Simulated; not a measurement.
Geometry relaxation of GeF

System: GeF, multiplicity 2, SMILES [F][Ge].
Method: UKS PBE-D4/def2-SVP.

The geometry comes from this level: GFN2-xTB. Figures and captions count atoms from 1; the log counts them from 0 in places.

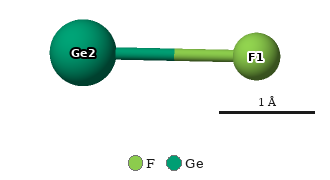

The input geometry (ball-and-stick view, seen at a tilt; atoms are numbered from 1 in the order of the input). Sticks mark near contacts. Bond lengths as drawn: F–Ge 1.83 Å.

## Input
```yaml
crystal:
  periodic: [false, false, false]
  atoms:
    - { symbol: F, position_ang: [0.0, 0.0, 0.0] }
    - { symbol: Ge, position_ang: [0.0, 0.0, 1.82797] }
magnetization:
  spin_polarized: true
  initial_magnetization: 1
basis:
  gaussian: { orbitals: def2-SVP }
hamiltonian:
  xc: pbe
  dispersion: d4
relax:
  f_tol: 0.03
  max_steps: 200
```

Run on 2 threads of Arm Neoverse V1, 112 GiB of memory available, shared host.

Launch command:
```bash
dft run input.yaml --threads 2 --pin off --max-ram 5120MiB --backend cpu --events-out ev --progress --plain --runs-dir out
```

## What the program printed
```
The last accepted step is kept in [file] (removed where the run ends without a failure and the disk answers)
Engine: dft, aarch64-unknown-linux-gnu
Functional definition: PBE
  parameter kappa = 0.804
  parameter beta = 0.06672455060314922
  exchange = pbe_x(kappa = kappa, mu = beta*pi^2/3)
  correlation = pbe_c(beta = beta)
499 factors; their error is unknown
mean field evaluation 1: about -59211.9030 eV, gradient 2.7e1 eV
mean field evaluation 2: about -59127.7675 eV, gradient 1.4e2 eV
mean field evaluation 4: about -59214.1517 eV, gradient 6.8e0 eV
mean field evaluation 8: about -59214.2726 eV, gradient 4.0e-2 eV
mean field evaluation 16: about -59214.1875 eV, gradient 2.9e0 eV
mean field -59214.27259180 eV, -2176.0843808731 hartree, gradient 4.1e-5 eV, S^2 0.752222; 3 other end points of the search recorded, 0 dependent functions left out
the calculation of the forces begins
reference -59214.27261578 eV, -2176.0843817545 hartree; 21, 20 occupied and 25, 26 virtual orbitals, 499 factors
relax step   1: F+E_penalty+E_count = -59214.29001475 eV  Δ(F+E_penalty+E_count) = +0.000e0 eV  max|allowed force component| = 1.063e0 eV/Å  Δτ_max = 0.0000 Å  (48 SCF iters, accepted)
these checks for a lower state are left out or cut short: starts, cluster_reference, orbital_swaps, neighbouring_geometries, increment
499 factors; their error is unknown
mean field -59214.29418107 eV, -2176.0851742641 hartree, gradient 1.0e-5 eV, S^2 0.752201; 0 other end points of the search recorded, 0 dependent functions left out
the calculation of the forces begins
reference -59214.29420512 eV, -2176.0851751479 hartree; 21, 20 occupied and 25, 26 virtual orbitals, 499 factors
relax step   2: F+E_penalty+E_count = -59214.31162777 eV  Δ(F+E_penalty+E_count) = -2.161e-2 eV  max|allowed force component| = 5.282e-1 eV/Å  Δτ_max = 0.0135 Å  (27 SCF iters, accepted)
these checks for a lower state are left out or cut short: starts, cluster_reference, orbital_swaps, neighbouring_geometries, increment
499 factors; their error is unknown
mean field evaluation 32: about -59214.3430 eV, gradient 1.1e0 eV
mean field -59214.30039323 eV, -2176.0854025569 hartree, gradient 9.9e-6 eV, S^2 0.752185; 0 other end points of the search recorded, 0 dependent functions left out
the calculation of the forces begins
reference -59214.30041731 eV, -2176.0854034418 hartree; 21, 20 occupied and 25, 26 virtual orbitals, 499 factors
relax step   3: F+E_penalty+E_count = -59214.31786306 eV  Δ(F+E_penalty+E_count) = -6.235e-3 eV  max|allowed force component| = 4.852e-2 eV/Å  Δτ_max = 0.0127 Å  (27 SCF iters, accepted)
these checks for a lower state are left out or cut short: starts, cluster_reference, orbital_swaps, neighbouring_geometries, increment
499 factors; their error is unknown
mean field -59214.30044367 eV, -2176.0854044106 hartree, gradient 2.8e-5 eV, S^2 0.752186; 0 other end points of the search recorded, 0 dependent functions left out
the calculation of the forces begins
reference -59214.30046775 eV, -2176.0854052955 hartree; 21, 20 occupied and 25, 26 virtual orbitals, 499 factors
relax step   4: F+E_penalty+E_count = -59214.31791162 eV  Δ(F+E_penalty+E_count) = -4.856e-5 eV  max|allowed force component| = 7.833e-4 eV/Å  Δτ_max = 0.0010 Å  (20 SCF iters, accepted)
499 factors; their error is unknown
mean field evaluation 64: about -59214.3004 eV, gradient 3.3e-4 eV
```

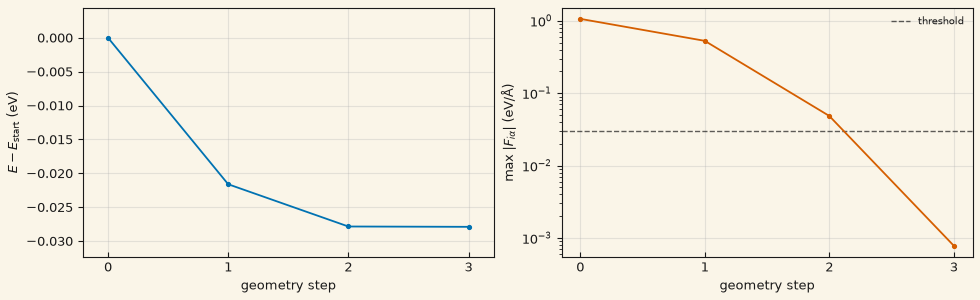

Progress of the relaxation, step by step (the first geometry is step 0 here and step 1 in the log).

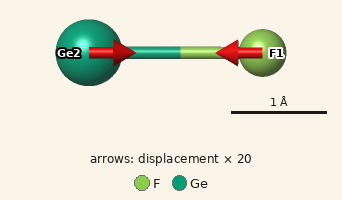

The starting structure with the displacements as red arrows, magnified 20 times (ball-and-stick view, seen on its broad side). The two geometries are laid on each other by the best rigid fit. The largest moves after the best rigid fit, 0.025 Å, are those of F1 and Ge2. By element the largest moves are F 0.025 Å, Ge 0.025 Å. Among the contacts that change: F1–Ge2 1.828 → 1.778 Å. After 3 geometry steps the energy has fallen by 0.028 eV. Largest force component: 1.1 eV/Å at the start, 0.00078 eV/Å at the end. (Atoms are counted from 1 in the order of the input.)

```
mean field -59214.30044367 eV, -2176.0854044106 hartree, gradient 2.8e-5 eV, S^2 0.752186; 4 other end points of the search recorded, 0 dependent functions left out
the calculation of the forces begins
reference -59214.30046775 eV, -2176.0854052955 hartree; 21, 20 occupied and 25, 26 virtual orbitals, 499 factors
Total energy: -59214.31793569 eV, -2176.0860472305 hartree
Atom 0 at    -0.000000     0.000000     0.025118 Å, force     0.000000    -0.000000     0.000783 eV/Å
Atom 1 at     0.000000    -0.000000     1.802852 Å, force    -0.000000     0.000000    -0.000783 eV/Å
Dipole moment:     0.000000     0.000000     0.333645 e Å
```

## Trajectory as extended XYZ (Å, eV, eV/Å), 4 frames, from step=1 to step=4
```
2
Properties=species:S:1:pos:R:3:forces:R:3 step=1 energy=-59214.29001
F     0.0000    0.0000    0.0000    0.0000   0.0000   1.0629
Ge    0.0000    0.0000    1.8280    0.0000   0.0000  -1.0629
2
Properties=species:S:1:pos:R:3:forces:R:3 step=2 energy=-59214.31163
F     0.0000    0.0000    0.0135    0.0000   0.0000   0.5282
Ge    0.0000    0.0000    1.8145    0.0000   0.0000  -0.5282
2
Properties=species:S:1:pos:R:3:forces:R:3 step=3 energy=-59214.31786
F     0.0000    0.0000    0.0261    0.0000   0.0000  -0.0485
Ge    0.0000    0.0000    1.8018    0.0000   0.0000   0.0485
2
Properties=species:S:1:pos:R:3:forces:R:3 step=4 energy=-59214.31791
F     0.0000    0.0000    0.0251    0.0000   0.0000   0.0008
Ge    0.0000    0.0000    1.8029    0.0000   0.0000  -0.0008
```

## Key numbers

| quantity | value |
| --- | --- |
| outcome | converged |
| total energy | −59214.3179 eV |
| mean-field energy | −59214.3005 eV |
| ⟨S²⟩ | 0.752 |
| SCF solution under orbital rotations | stable |
| largest force (length of the vector) at the end | 0.001 eV/Å |
| wall time | 3.2 s (CPU time 5.9 s) |
| peak memory | 0.099 GiB |
